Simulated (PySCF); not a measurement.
C7H14O: geometry relaxation

C7H14O, computed with PBE0-D3(BJ)/def2-SVP geometry optimisation, gas phase (PySCF 2.14.0).

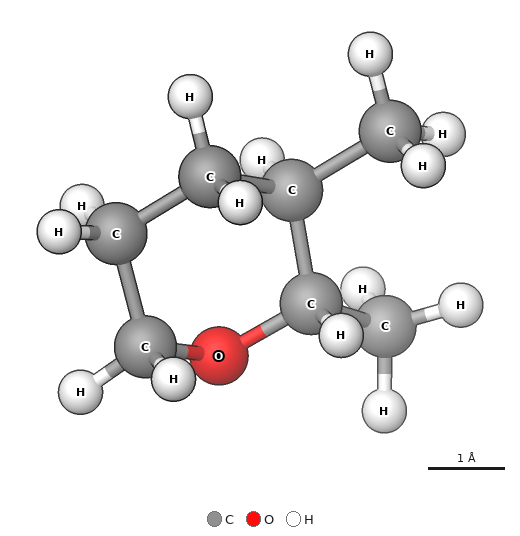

*The input geometry (ball-and-stick view, seen at a tilt).*

**Input**
```
{"job": {"xc": "PBE0", "basis": "def2-SVP", "d3": "d3bj", "grid": 1, "shake": 0.01, "kind": "geom"}, "charge": 0, "multiplicity": 1}
C      1.900720    -0.870060     0.692570
C      0.777640    -0.174320    -0.131210
C      0.729810     1.332680     0.152220
C     -0.348930     1.997280    -0.623720
C     -1.692580     1.263940    -0.316090
O     -1.610380    -0.097110    -0.598510
C     -0.597800    -0.766180     0.162620
C     -0.698030    -2.239130    -0.190250
H      1.998480    -1.880720     0.424440
H      1.644430    -0.800880     1.760490
H      2.820140    -0.340670     0.533460
H      0.993400    -0.313200    -1.189170
H      1.679540     1.796870    -0.115460
H      0.576100     1.492510     1.239060
H     -0.187270     1.907800    -1.690460
H     -0.473740     3.063690    -0.349580
H     -1.938900     1.424220     0.757030
H     -2.520440     1.659270    -0.909800
H     -0.830610    -0.631960     1.239560
H     -1.779740    -2.540390    -0.111320
H     -0.140350    -2.844740     0.490160
H     -0.366550    -2.434530    -1.212560
```

The first line tells a small driver script what to run in PySCF; the rest is the geometry in Å.

Hardware: 1 CPU thread, shared host.

Run as:
```bash
OMP_NUM_THREADS=1 python <driver script> task.json out
```

**Output**
```
step   0  E = -349.74729479  max force = 0.043005
step   1  E = -349.75379293  max force = 0.007308
step   2  E = -349.75467071  max force = 0.001854
step   3  E = -349.75481956  max force = 0.000944
step   4  E = -349.75490583  max force = 0.001020
step   5  E = -349.75500908  max force = 0.001438
step   6  E = -349.75505874  max force = 0.001033
step   7  E = -349.75507223  max force = 0.000360
optimisation converged
```

**Trajectory as extended XYZ (Å, eV, eV/Å), 5 of the 8 frames kept, from step=0 to step=7**
```
22
Properties=species:S:1:pos:R:3:forces:R:3 step=0 energy=-9517.10865
C     1.9007   -0.8701    0.6926   -1.8611   1.9509   0.1362
C     0.7776   -0.1743   -0.1312    0.4995   0.0706   1.2446
C     0.7298    1.3327    0.1522    0.6352  -0.4357   0.2754
C    -0.3489    1.9973   -0.6237   -2.2114  -0.0649   0.6169
C    -1.6926    1.2639   -0.3161    0.8080   0.4969   0.0717
O    -1.6104   -0.0971   -0.5985    0.4847  -0.4253   0.2948
C    -0.5978   -0.7662    0.1626   -0.3719  -0.1969  -0.7943
C    -0.6980   -2.2391   -0.1903   -1.7108   0.5493  -0.1807
H     1.9985   -1.8807    0.4244    0.3132  -1.7906  -0.4514
H     1.6444   -0.8009    1.7605    0.1030  -0.0785   0.0980
H     2.8201   -0.3407    0.5335    0.9310   0.3182  -0.1109
H     0.9934   -0.3132   -1.1892   -0.0234  -0.1219  -0.5546
H     1.6795    1.7969   -0.1155    0.5362   0.0620   0.1044
H     0.5761    1.4925    1.2391    0.0566  -0.0069  -0.1127
H    -0.1873    1.9078   -1.6905    0.2556   0.1090  -0.6669
H    -0.4737    3.0637   -0.3496    0.1581  -0.1513  -0.1802
H    -1.9389    1.4242    0.7570   -0.0361  -0.0015  -0.0184
H    -2.5204    1.6593   -0.9098   -0.1599   0.1464  -0.1672
H    -0.8306   -0.6320    1.2396    0.0714   0.0479   0.0679
H    -1.7797   -2.5404   -0.1113    0.7809   0.1496  -0.1028
H    -0.1404   -2.8447    0.4902    0.6458  -0.6450   0.6825
H    -0.3665   -2.4345   -1.2126    0.0957   0.0178  -0.2523
22
Properties=species:S:1:pos:R:3:forces:R:3 step=2 energy=-9517.30936
C     1.7170   -1.0979    0.7755    0.0373  -0.0389  -0.0638
C     0.7365   -0.3431   -0.1135    0.0840   0.0312  -0.0284
C     0.9967    1.1647   -0.0792   -0.0524   0.0493   0.0132
C    -0.0489    1.9281   -0.8828    0.0953  -0.0058  -0.0225
C    -1.4337    1.5219   -0.4195   -0.0537  -0.0903   0.0272
O    -1.6141    0.1338   -0.5255    0.0211   0.0376   0.0086
C    -0.7221   -0.6166    0.2698   -0.0703  -0.0509   0.0337
C    -1.1388   -2.0669    0.1384    0.0656   0.0474   0.0671
H     1.7430   -2.1764    0.5514   -0.0378   0.0612   0.0385
H     1.4590   -0.9795    1.8410    0.0086   0.0184   0.0126
H     2.7393   -0.7111    0.6411    0.0001  -0.0206  -0.0091
H     0.8622   -0.6829   -1.1591   -0.0198   0.0004   0.0086
H     2.0127    1.3854   -0.4451    0.0135  -0.0301  -0.0059
H     0.9647    1.5071    0.9730    0.0148  -0.0130  -0.0032
H     0.0477    1.6801   -1.9539    0.0088   0.0055   0.0065
H     0.0934    3.0179   -0.7890   -0.0351  -0.0253   0.0268
H    -1.5854    1.8434    0.6334   -0.0090   0.0208   0.0008
H    -2.2235    1.9905   -1.0258    0.0080  -0.0015  -0.0129
H    -0.8422   -0.3045    1.3339   -0.0032   0.0102  -0.0204
H    -2.1940   -2.1696    0.4252   -0.0350  -0.0293  -0.0440
H    -0.5378   -2.7198    0.7878   -0.0208   0.0254  -0.0131
H    -1.0228   -2.4029   -0.9028   -0.0200  -0.0018  -0.0205
22
Properties=species:S:1:pos:R:3:forces:R:3 step=4 energy=-9517.31575
C     1.7180   -1.1022    0.7690   -0.0172   0.0394   0.0273
C     0.7338   -0.3426   -0.1098   -0.0328  -0.0216   0.0339
C     1.0017    1.1631   -0.0731    0.0163  -0.0242   0.0130
C    -0.0394    1.9309   -0.8733   -0.0364  -0.0101   0.0023
C    -1.4316    1.5208   -0.4252    0.0225   0.0169  -0.0022
O    -1.6119    0.1354   -0.5277   -0.0176  -0.0113   0.0012
C    -0.7286   -0.6128    0.2782    0.0338  -0.0037  -0.0254
C    -1.1413   -2.0617    0.1412   -0.0329  -0.0098  -0.0296
H     1.6965   -2.1839    0.5803   -0.0079  -0.0525   0.0009
H     1.4957   -0.9440    1.8382    0.0139   0.0175  -0.0069
H     2.7484   -0.7562    0.5949    0.0035  -0.0064  -0.0226
H     0.8413   -0.6878   -1.1550    0.0237   0.0280  -0.0170
H     2.0197    1.3710   -0.4424   -0.0075   0.0072  -0.0001
H     0.9793    1.4981    0.9813    0.0002   0.0123  -0.0009
H     0.0660    1.6923   -1.9449    0.0065   0.0159  -0.0176
H     0.0901    3.0201   -0.7654    0.0112  -0.0028   0.0070
H    -1.5995    1.8508    0.6228   -0.0028   0.0056   0.0015
H    -2.2089    1.9890   -1.0477   -0.0074  -0.0045  -0.0023
H    -0.8554   -0.2943    1.3384    0.0062  -0.0012   0.0080
H    -2.2054   -2.1749    0.3926    0.0023   0.0221   0.0129
H    -0.5549   -2.7146    0.8009    0.0018  -0.0107   0.0172
H    -1.0051   -2.3946   -0.8993    0.0205  -0.0061  -0.0005
22
Properties=species:S:1:pos:R:3:forces:R:3 step=5 energy=-9517.31856
C     1.7175   -1.1089    0.7660   -0.0131   0.0173   0.0266
C     0.7331   -0.3455   -0.1074   -0.0739  -0.0256   0.0162
C     1.0055    1.1594   -0.0669    0.0287  -0.0382   0.0129
C    -0.0309    1.9337   -0.8662   -0.0570  -0.0080  -0.0042
C    -1.4275    1.5213   -0.4318    0.0267   0.0567  -0.0048
O    -1.6084    0.1371   -0.5340   -0.0132  -0.0315   0.0024
C    -0.7312   -0.6121    0.2785    0.0519   0.0255  -0.0304
C    -1.1498   -2.0589    0.1418   -0.0378  -0.0251  -0.0481
H     1.6603   -2.1952    0.6098   -0.0001  -0.0213  -0.0032
H     1.5291   -0.9136    1.8355    0.0091   0.0105  -0.0066
H     2.7515   -0.7964    0.5536    0.0039  -0.0107  -0.0119
H     0.8357   -0.6873   -1.1545    0.0336   0.0217  -0.0078
H     2.0244    1.3635   -0.4358   -0.0043   0.0134   0.0017
H     0.9854    1.4916    0.9883   -0.0063   0.0113  -0.0008
H     0.0834    1.7095   -1.9404    0.0016   0.0093  -0.0024
H     0.0954    3.0214   -0.7429    0.0207   0.0066  -0.0044
H    -1.6066    1.8549    0.6136    0.0009  -0.0058  -0.0013
H    -2.1976    1.9896   -1.0635   -0.0051  -0.0071   0.0040
H    -0.8618   -0.2894    1.3369    0.0049  -0.0072   0.0116
H    -2.2203   -2.1608    0.3710    0.0102   0.0160   0.0197
H    -0.5828   -2.7132    0.8172   -0.0004  -0.0047   0.0130
H    -0.9958   -2.3990   -0.8945    0.0193  -0.0032   0.0174
22
Properties=species:S:1:pos:R:3:forces:R:3 step=7 energy=-9517.32028
C     1.7123   -1.1196    0.7653    0.0017  -0.0048   0.0013
C     0.7316   -0.3506   -0.1071   -0.0124  -0.0004  -0.0089
C     1.0103    1.1530   -0.0611    0.0052  -0.0027   0.0003
C    -0.0201    1.9369   -0.8614   -0.0046   0.0046   0.0022
C    -1.4198    1.5277   -0.4375    0.0017   0.0185   0.0010
O    -1.6043    0.1433   -0.5425    0.0007  -0.0103   0.0011
C    -0.7330   -0.6104    0.2729   -0.0009   0.0096  -0.0043
C    -1.1630   -2.0551    0.1398   -0.0016  -0.0015  -0.0072
H     1.6188   -2.2084    0.6416   -0.0003   0.0070   0.0005
H     1.5574   -0.8867    1.8324   -0.0001   0.0000   0.0003
H     2.7496   -0.8463    0.5172   -0.0002  -0.0033   0.0001
H     0.8406   -0.6857   -1.1560    0.0066  -0.0018   0.0030
H     2.0307    1.3566   -0.4256    0.0010   0.0035   0.0025
H     0.9866    1.4846    0.9944   -0.0041  -0.0030   0.0009
H     0.1011    1.7257   -1.9375   -0.0028  -0.0082   0.0042
H     0.1131    3.0227   -0.7258    0.0048   0.0029  -0.0082
H    -1.6054    1.8598    0.6072    0.0027  -0.0064  -0.0003
H    -2.1859    1.9974   -1.0731    0.0005   0.0002   0.0028
H    -0.8654   -0.2867    1.3312    0.0027  -0.0040   0.0024
H    -2.2383   -2.1387    0.3518    0.0010  -0.0014   0.0005
H    -0.6184   -2.7075    0.8358   -0.0026   0.0020   0.0011
H    -0.9897   -2.4104   -0.8879    0.0010  -0.0003   0.0047
```

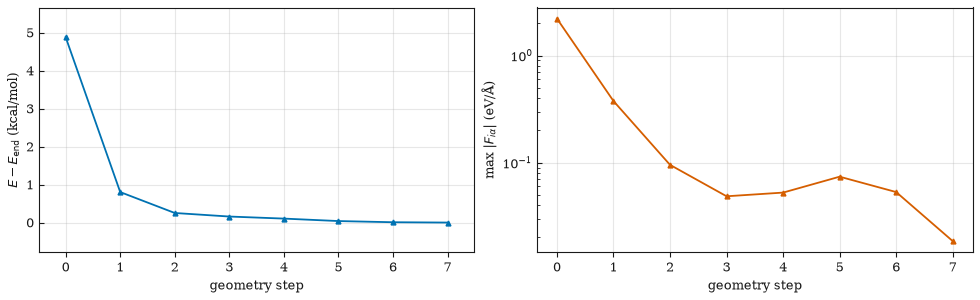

*Progress of the relaxation, step by step (steps are counted from 0).*

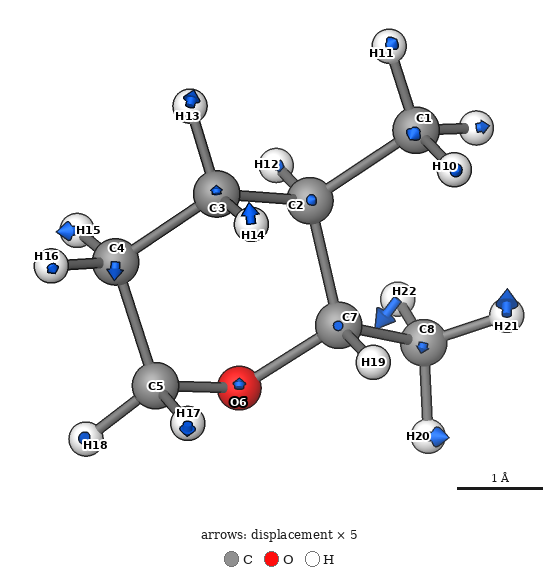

*The starting structure with the displacements as blue arrows, magnified 5 times (ball-and-stick view, seen at a tilt). The two geometries are laid on each other by the best rigid fit.*

The atom that moves furthest after the best rigid fit is H22 (0.095 Å). By element the largest moves are H 0.095 Å, C 0.047 Å, O 0.028 Å. Distances before and after: C1–H9 1.050 → 1.100 Å, C3–C4 1.486 → 1.522 Å, C1–C2 1.557 → 1.521 Å, C1–H11 1.073 → 1.101 Å. Among the angles that change: H9–C1–H11 110.9° → 107.5°, H15–C4–H16 109.9° → 107.2°, C4–C3–H13 108.3° → 110.9°. The energy falls by 4.88 kcal/mol in 7 geometry steps. The largest force component goes from 2.2 to 0.018 eV/Å. (Atoms are counted from 1 in the order of the input.)

**Key numbers**

| quantity | value |
| --- | --- |
| outcome | converged |
| total energy | −349.755072 hartree |
| dipole moment | 1.23 D |
| point group | C1 |
| wall time | 4.9 min |
| peak memory | 0.75 GiB |

Hardware used: one thread of Intel Xeon at 2.5 GHz. The machine was shared with other jobs.
